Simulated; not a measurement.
# Tl2PtC2 (built on the sites of a database entry of Na2PdC2): cost and accuracy of phonon frequencies, part 3 of 3

Wanted: the same phonon run on Tl2PtC2 (built on the sites of a database entry of Na2PdC2) at several levels of theory.

DFT PBEsol, scalar-relativistic, plane waves, PAW (the session's first sound run).

So far, highest optical mode at the zone centre (no LO-TO term) (cm⁻¹): step 5 (phonons at this level, cutoff 420 eV, task phonons by …, PBEsol, PAW) 1812; step 7 (LDA, PAW, cell volume -4.3 %) 1838; step 9 (PBE, PAW, cell volume +8.4 %) 1804.

The structure was built from a prototype and need not be the compound's stable phase.

### 11. Phonons at this level, cutoff 500 eV, task phonons by linear response

Level of this step: DFT r2SCAN, scalar-relativistic, plane waves, PAW.

Phonons at this level's own cell.

Contents of input.yaml:

```yaml
crystal:
  lattice:
    - [5.0090174285, -3.4644e-06, 0.0]
    - [-2.504505714, 4.3379380733, 0.0]
    - [0.0, 0.0, 5.2137054113]
  atoms:
    - { symbol: Tl, position: [0.3333333333, 0.6666666667, 0.7871579618] }
    - { symbol: Tl, position: [0.6666666667, 0.3333333333, 0.2128420382] }
    - { symbol: Pt, position: [0.0, 0.0, 0.0] }
    - { symbol: C, position: [0.0, 0.0, 0.6209667746] }
    - { symbol: C, position: [0.0, 0.0, 0.3790332254] }
kpoints:
  mp_grid: { grid: [9, 9, 8] }
hamiltonian:
  xc: r2scan
scf:
  occupations: { method: methfessel_paxton, width: 0.2 }
output:
  eigenvalues: true
phonons:
  method: dfpt
```

Started as:

```bash
dft run input.yaml --threads 8 --pin off --max-ram 14336MiB --backend cpu --events-out ev --progress --plain --runs-dir out
```

Numbers of over 12 decimals in the logs are rounded to 6 here.

What it wrote:

```text
[...]
Crystal: 5 atoms, lattice volume = 113.288 Å³
Basis set: ecut = 500 eV, 2845 PW (Γ), exchange–correlation on 200×200×200 points (125 copies of the dense FFT grid, shifted against one another)
Bands: 32, of which v1, the nominal top of the filled ones, is band 26 counted from 1 (25 counted from 0)
Symmetry: 12 space group operations
k-points: 185 of 648 (irreducible under 2 space group operations, time reversal used)
[...]
k-point 1: bands = [... 22 lower, 5.4318, 5.7364, 5.7364, 7.7930, 11.0360, 11.5266, 11.5266, 12.5835, ... 2 higher]
  k-point 2: bands = [... 22 lower, 5.4862, 6.5105, 6.5105, 8.1678, 10.8012, 11.0611, 11.0611, 12.4678, ... 2 higher]
  k-point 184: bands = [... 22 lower, 5.8748, 6.4177, 7.4763, 7.5920, 8.7802, 9.4627, 11.7606, 11.8517, ... 2 higher]
[...]
ASR residual: 1.790e-3 → 0.000e0 eV/Å²; symmetrization residual: 2.384e-4 eV/Å²
  ASR residual per site (eV/Å²): 3.09e-5 3.09e-5 4.31e-5 1.79e-3 1.79e-3
[...]
[key lines of the parts left out:]
SCF converged after 13 iterations
Free energy (F): -35955.298233 eV
Fermi energy:    8.485908 eV
```

The job ended after 4.7 min (8 threads of Arm Neoverse V2, shared host; peak memory 4.2 GiB; 36 min of CPU time).

Patterns of degenerate modes are one choice out of their space. The modes at Γ (shares of kinetic energy by element, %) (negative means imaginary):

```tsv
mode	frequency (cm⁻¹)	symmetry	Tl %	Pt %	C %
1	-11.5	A2u	35	58	7
2	0.0	acoustic	65	31	4
3	0.0	acoustic	65	31	4
4	0.0	acoustic	65	31	4
5	43.3	A1g	100	0	0
6	60.7	Eg	100	0	0
7	60.7	Eg	100	0	0
8	74.9	Eu	35	62	4
9	74.9	Eu	35	62	4
10	266.2	Eu	0	7	93
11	266.2	Eu	0	7	93
12	395.9	Eg	0	0	100
13	395.9	Eg	0	0	100
14	561.6	A2u	0	11	89
15	1851.5	A1g	0	0	100
```

The highest optical mode at the zone centre (no LO-TO term) is 1851.5 cm⁻¹, +39.5 cm⁻¹ against the base run, at a volume +4.2 % from the base. Acoustic zeros apart, the lowest mode solved is imaginary, 11.5i cm⁻¹, so the energy falls along it.

### 12. Relaxation at the next level, cutoff 500 eV, level r2SCAN+rVV10, PAW

The meta-GGA r2SCAN uses the kinetic energy density and often gives cells nearer experiment than a GGA. The rVV10 kernel adds long-range dispersion to the meta-GGA, which matters where layers or molecules are weakly bound. The cell is relaxed at this level first, starting from the base cell; the level goes from PBEsol, PAW to r2SCAN+rVV10, PAW, with a cutoff of 500 eV. More than one thing changes, so a shift can't be laid on one alone.

This step: DFT r2SCAN+rVV10, scalar-relativistic, plane waves, PAW.

Contents of input.yaml:

```yaml
crystal:
  lattice:
    - [4.9100872428, -3.396e-06, 0.0]
    - [-2.4550406804, 4.2522619851, 0.0]
    - [0.0, 0.0, 5.2084405748]
  atoms:
    - { symbol: Tl, position: [0.3333333333, 0.6666666667, 0.7956906155] }
    - { symbol: Tl, position: [0.6666666667, 0.3333333333, 0.2043093845] }
    - { symbol: Pt, position: [0.0, 0.0, 0.0] }
    - { symbol: C, position: [0.0, 0.0, 0.6218750287] }
    - { symbol: C, position: [0.0, 0.0, 0.3781249713] }
kpoints:
  mp_grid: { grid: [9, 9, 8] }
hamiltonian:
  xc: r2scan
  dispersion: rvv10
scf:
  occupations: { method: methfessel_paxton, width: 0.2 }
output:
  forces: true
  stress: true
  eigenvalues: true
relax:
  adjacent_minimum: "off"
  f_tol: 0.001
  max_steps: 60
  cell: { stress_tol: 0.01 }
```

What it wrote:

```text
[...]
Crystal: 5 atoms, lattice volume = 108.747 Å³
Basis set: ecut = 500 eV, 2761 PW (Γ), exchange–correlation on 180×180×180 points (64 copies of the dense FFT grid, shifted against one another)
Bands: 32, of which v1, the nominal top of the filled ones, is band 26 counted from 1 (25 counted from 0)
Symmetry: 12 space group operations
[...]
k-points: 81 of 648
[...]
cell:  # Å, volume = 109.9321 Å³
    - [4.936393, -3.4141812356352528e-6, -2.6017949386647854e-18]
    - [-2.468194, 4.275044, 2.6017956312896314e-18]
    - [-2.75988760371031e-18, 1.5934252444202234e-18, 5.209241]
  atoms:
    - { symbol: Tl, position: [0.333333, 0.666667, 0.784950] }
    - { symbol: Tl, position: [0.666667, 0.333333, 0.215050] }
    - { symbol: Pt, position: [0, 0, 0] }
    - { symbol: C, position: [0, 0, 0.621047] }
    - { symbol: C, position: [0, 0, 0.378953] }
[key lines of the parts left out:]
SCF converged after 6 iterations
Free energy (F): -35945.304967 eV
Fermi energy:    8.815561 eV
P = ⅓ Tr σ = 0.0010 GPa (0.010 kbar)
```

The job ended after 26 s (8 threads; peak memory 1.1 GiB; 3.3 min of CPU time).

Relaxation path:

```tsv
step	energy less that of the first step (eV)	largest force component (eV/Å)	pressure (GPa)	volume (Å³)
1	0.0000	0.7543	0.40	108.75
2	-0.0115	0.0611	-0.19	110.26
3	-0.0117	0.0094	0.00	109.92
4	-0.0117	0.0030	0.00	109.93
5	-0.0117	0.0001	0.00	109.93
6*	-0.0118	0.0001	0.00	109.93
```

Relaxation steps marked * repeat the geometry before them on a plane-wave basis chosen anew for their cell, so energy and pressure can jump there.

The run keeps the 12 symmetry operations that it works with, so distortions that break them were not tested.

```tsv
conventional cell, symmetrised	before	after	change
a (Å)	4.910	4.936	+0.5 %
b (Å)	4.910	4.936	+0.5 %
c (Å)	5.208	5.209	+0.0 %
volume (Å³/atom)	21.75	21.99	+1.1 %
```

The atoms that moved most (Å, as changes of fractional coordinates times the final cell):

```tsv
atom	dx	dy	dz	length
Tl2	0.000	0.000	0.056	0.056
Tl1	0.000	0.000	-0.056	0.056
```

Final coordinates:

```xyz
5
Lattice="4.9364 0.0000 0.0000 -2.4682 4.2750 0.0000 0.0000 0.0000 5.2092" Properties=species:S:1:pos:R:3 pbc="T T T"
Tl    0.0000    2.8500    4.0890
Tl    2.4682    1.4250    1.1202
Pt    0.0000    0.0000    0.0000
C     0.0000    0.0000    3.2352
C     0.0000    0.0000    1.9741
```

The volume is 21.99 Å³/atom, +1.1 % against the base level.

The cell grew by 1.1 % in volume. First to last step the energy falls by 0.012 eV, across changes of basis; the largest move, 0.06 Å, is that of Tl2 and 1 other atom alike.

### 13. Phonons at this level, cutoff 500 eV, task phonons by finite displacements

Phonons at this level's own cell. They come from finite displacements.

input.yaml, the sections that differ from step 12:

```yaml
crystal:
  lattice:
    - [4.9363931692, -3.4142e-06, 0.0]
    - [-2.4681936278, 4.2750435947, 0.0]
    - [0.0, 0.0, 5.2092407638]
  atoms:
    - { symbol: Tl, position: [0.3333333333, 0.6666666667, 0.7849498987] }
    - { symbol: Tl, position: [0.6666666667, 0.3333333333, 0.2150501013] }
    - { symbol: Pt, position: [0.0, 0.0, 0.0] }
    - { symbol: C, position: [0.0, 0.0, 0.6210465385] }
    - { symbol: C, position: [0.0, 0.0, 0.3789534615] }
output:
  eigenvalues: true
phonons:
  method: fd
  supercell: [1, 1, 1]
# kpoints, hamiltonian, scf: as in step 12
# relax: removed
```

What it wrote:

```text
[...]
Crystal: 5 atoms, lattice volume = 109.932 Å³
Basis set: ecut = 500 eV, 2761 PW (Γ), exchange–correlation on 225×225×225 points (125 copies of the dense FFT grid, shifted against one another)
Bands: 32, of which v1, the nominal top of the filled ones, is band 26 counted from 1 (25 counted from 0)
Symmetry: 12 space group operations
k-points: 81 of 648
[...]
rVV10 density: all electrons in the spheres
[...]
largest difference from the sums on the solved wave vectors: F 9.46e-1 eV, S 1.28e-3 and C_V 3.35e-4 eV/K
  zero-point energy: 0.264800 eV/cell   skipped modes (ω ≤ 0): 45, of them read as no rigid motion or as one in doubt: 42 (1.074e-1 modes/cell left out, lowest -7.11 cm⁻¹)   left out of the sums: 7.23e-3 of the cell's modes: C_V's classical limit lies that fraction below 3 k_B per atom; for a crystal, a wire or a layer, F and S can be off by more, and a phonons.interpolated_qmesh denser along its periods is the remedy for the sampling
[key lines of the parts left out:]
SCF converged after 2 iterations
Free energy (F): -35945.304968 eV
Fermi energy:    8.815560 eV
```

Wall time 87 s (8 threads); peak memory 1.6 GiB; 11 min of CPU time.

The highest optical mode at the zone centre (no LO-TO term) is 1855.9 cm⁻¹, +44.0 cm⁻¹ against the base run, at a volume +1.1 % from the base. Acoustic zeros apart, the lowest mode solved is slightly imaginary, 6.8i cm⁻¹, too near zero to call.

### 14. Relaxation at the next level, cutoff 1142.88 eV, level PBE, NC

PBE is the common GGA; it tends to give cells a little large. Norm-conserving potentials are used, which need a higher cutoff. The cell is relaxed at this level first, starting from the base cell; the level goes from PBEsol, PAW to PBE, NC, with a cutoff of 1143 eV. More than one thing changes, so a shift can't be laid on one alone.

This step: DFT PBE, scalar-relativistic, plane waves, norm-conserving pseudopotentials.

Contents of input.yaml:

```yaml
crystal:
  lattice:
    - [4.9100872428, -3.396e-06, 0.0]
    - [-2.4550406804, 4.2522619851, 0.0]
    - [0.0, 0.0, 5.2084405748]
  atoms:
    - { symbol: Tl, position: [0.3333333333, 0.6666666667, 0.7956906155] }
    - { symbol: Tl, position: [0.6666666667, 0.3333333333, 0.2043093845] }
    - { symbol: Pt, position: [0.0, 0.0, 0.0] }
    - { symbol: C, position: [0.0, 0.0, 0.6218750287] }
    - { symbol: C, position: [0.0, 0.0, 0.3781249713] }
kpoints:
  mp_grid: { grid: [9, 9, 8] }
hamiltonian:
  xc: pbe
  pseudopotentials: { kind: nc }
scf:
  occupations: { method: methfessel_paxton, width: 0.2 }
output:
  forces: true
  stress: true
  eigenvalues: true
relax:
  adjacent_minimum: "off"
  f_tol: 0.001
  max_steps: 60
  cell: { stress_tol: 0.01 }
```

What it wrote:

```text
[...]
Crystal: 5 atoms, lattice volume = 108.747 Å³
Basis set: ecut = 1142.878222 eV, 9527 PW (Γ), exchange–correlation on 120×120×120 points (8 copies of the dense FFT grid, shifted against one another)
Bands: 32, of which v1, the nominal top of the filled ones, is band 26 counted from 1 (25 counted from 0)
Symmetry: 12 space group operations
[...]
k-points: 81 of 648
[...]
cell:  # Å, volume = 117.9145 Å³
    - [5.099703, -3.527131888346066e-6, -2.0671306592032543e-17]
    - [-2.549848, 4.416474, 2.0671312094949103e-17]
    - [-2.192735559902487e-17, 1.2659791619011388e-17, 5.235361]
  atoms:
    - { symbol: Tl, position: [0.333333, 0.666667, 0.788636] }
    - { symbol: Tl, position: [0.666667, 0.333333, 0.211364] }
    - { symbol: Pt, position: [0, 0, 0] }
    - { symbol: C, position: [0, 0, 0.621301] }
    - { symbol: C, position: [0, 0, 0.378699] }
[key lines of the parts left out:]
SCF converged after 10 iterations
Free energy (F): -7867.070559 eV
Fermi energy:    8.216201 eV
P = ⅓ Tr σ = -0.0001 GPa (-0.001 kbar)
```

The job ended after 2 min (8 threads; peak memory 1.6 GiB).

The volume is 23.58 Å³/atom, +8.4 % against the base level.

### 15. Phonons at this level, cutoff 1142.88 eV, task phonons by linear response

Phonons at this level's own cell.

input.yaml, the sections that differ from step 14:

```yaml
crystal:
  lattice:
    - [5.099702845, -3.5271e-06, 0.0]
    - [-2.5498483679, 4.4164739791, 0.0]
    - [0.0, 0.0, 5.2353614611]
  atoms:
    - { symbol: Tl, position: [0.3333333333, 0.6666666667, 0.7886355778] }
    - { symbol: Tl, position: [0.6666666667, 0.3333333333, 0.2113644222] }
    - { symbol: Pt, position: [0.0, 0.0, 0.0] }
    - { symbol: C, position: [0.0, 0.0, 0.6213007732] }
    - { symbol: C, position: [0.0, 0.0, 0.3786992268] }
output:
  eigenvalues: true
phonons:
  method: dfpt
# kpoints, hamiltonian, scf: as in step 14
# relax: removed
```

What it wrote:

```text
[...]
Crystal: 5 atoms, lattice volume = 117.914 Å³
Basis set: ecut = 1142.878222 eV, 10295 PW (Γ), exchange–correlation on 120×120×120 points (8 copies of the dense FFT grid, shifted against one another)
Bands: 32, of which v1, the nominal top of the filled ones, is band 26 counted from 1 (25 counted from 0)
Symmetry: 12 space group operations
k-points: 185 of 648 (irreducible under 2 space group operations, time reversal used)
[...]
k-point 1: bands = [... 22 lower, 5.5276, 5.8021, 5.8021, 7.6362, 10.6132, 11.0525, 11.0525, 12.0479, ... 2 higher]
  k-point 2: bands = [... 22 lower, 5.5868, 6.5245, 6.5245, 7.9492, 10.4088, 10.6630, 10.6630, 11.9177, ... 2 higher]
  k-point 184: bands = [... 22 lower, 5.9506, 6.3941, 7.4334, 7.5578, 8.5559, 9.1911, 11.3111, 11.3851, ... 2 higher]
[...]
ASR residual: 2.406e-4 → 0.000e0 eV/Å²; symmetrization residual: 2.314e-4 eV/Å²
  ASR residual per site (eV/Å²): 9.80e-5 9.80e-5 2.41e-4 1.74e-5 1.74e-5
[...]
[key lines of the parts left out:]
SCF converged after 15 iterations
Free energy (F): -7867.070559 eV
Fermi energy:    8.216201 eV
```

The job ended after 5 min (8 threads; peak memory 8.4 GiB).

The highest optical mode at the zone centre (no LO-TO term) is 1807.5 cm⁻¹, -4.4 cm⁻¹ against the base run, at a volume +8.4 % from the base. Acoustic zeros apart, the lowest mode solved is slightly imaginary, 9.4i cm⁻¹, too near zero to call.

### 16. Side by side

Times are for 8 threads of Arm Neoverse V2, shared host. The series side by side:

```tsv
no.	level	highest optical mode at the zone centre (no LO-TO term) (cm⁻¹)	volume per atom (Å³)	lowest optical zone-centre mode (cm⁻¹)	time	memory (GiB)
1	PBEsol, PAW	1812	21.75	11.46	52 s	2.2
2	LDA, PAW	1838	20.81	16.48	51 s	2.1
3	PBE, PAW	1804	23.57	-9.54	54 s	2.3
4	r2SCAN, PAW	1851	22.66	-11.48	4.7 min	4.2
5	r2SCAN+rVV10, PAW	1856	21.99	-6.83	87 s	1.6
6	PBE, NC	1808	23.58	-9.39	5 min	8.4
```

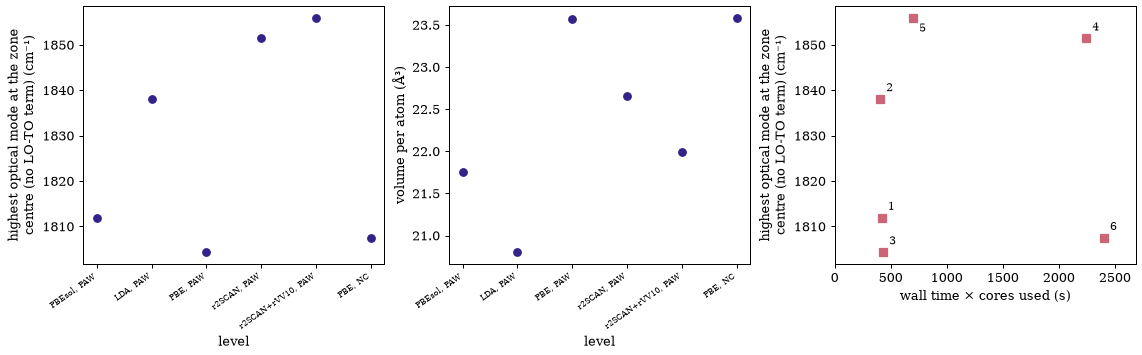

The series as plots; the last panel sets the first result against cost, with the runs numbered as in the table.

### 17. The ladder

All rungs together, with their cost.

Cost is the CPU time of the rung's last relaxation and its phonon run, which differ in method or in what they compute, so the costs are not like for like. Ladder, by row:

```tsv
level	volume (Å³/atom)	gap on mesh (eV)	highest optical mode at Γ (cm⁻¹)	lowest solved mode, acoustic zeros apart (cm⁻¹)	highest frequency (cm⁻¹)	zero-point energy (eV/cell)	mean ε∞	core-minutes
PBEsol, PAW	21.75	0	1812	11.5	–	–	–	7.2
LDA, PAW	20.8	0	1838	16.5	–	–	–	7.9
PBE, PAW	23.57	0	1804	-9.5	–	–	–	8.6
r2SCAN, PAW	22.66	0	1852	-11.5	–	–	–	40
r2SCAN+rVV10, PAW	21.99	0	1856	-6.8	–	–	–	14.6
PBE, NC	23.58	0	1808	-9.4	–	–	–	54.9
```

### 18. Outcome

```
highest optical mode at the zone centre (no LO-TO term), PBEsol, PAW       : 1812 cm⁻¹
highest optical mode at the zone centre (no LO-TO term), LDA, PAW          : 1838 cm⁻¹
highest optical mode at the zone centre (no LO-TO term), PBE, PAW          : 1804 cm⁻¹
highest optical mode at the zone centre (no LO-TO term), r2SCAN, PAW       : 1851 cm⁻¹
highest optical mode at the zone centre (no LO-TO term), r2SCAN+rVV10, PAW : 1856 cm⁻¹
highest optical mode at the zone centre (no LO-TO term), PBE, NC           : 1808 cm⁻¹
```

In words: Across the rungs the highest optical mode at the zone centre (no LO-TO term) spans 1804 cm⁻¹ (PBE, PAW) to 1856 cm⁻¹ (r2SCAN+rVV10, PAW), a spread of 2.8 % of the base value, while the cell spans 20.81 (LDA, PAW) to 23.58 Å³/atom (PBE, NC). Whether the structure is stable hangs on the level: modes beyond 10i cm⁻¹ appear under r2SCAN, PAW alone. The phonon runs cost from 6.1 min (LDA, PAW) to 39 min (PBE, NC) of CPU time. The rungs differ in method, mesh or in what they compute (field response, Raman tensors), so these times are not like for like. The lowest optical mode at Γ spans -11 cm⁻¹ (r2SCAN, PAW) to 16 cm⁻¹ (LDA, PAW) (negative means imaginary). With no gap, or one that is small against the smearing, the frequencies hang on the k mesh and the smearing, most of all near Kohn anomalies. An optical mode within 15 cm⁻¹ of zero is at the mercy of small errors in the force constants, and even its sign is uncertain. Spin-orbit coupling is left out, which can matter for the heavy elements here. The starting cell was built on a prototype and not taken from a measurement, so the phase need not exist. These are harmonic frequencies at zero temperature: anharmonic shifts, linewidths and thermal expansion are left out.

[Logs are printed without paths, hosts, clocks, repeated set-up lines and the standing remarks that a program may print on its own settings, such as how far it seeks lower states.]

[Hosts, paths, dates, database ids (printed as entryN), source tags and the programs' standing remarks are cut or masked in the printed files.]
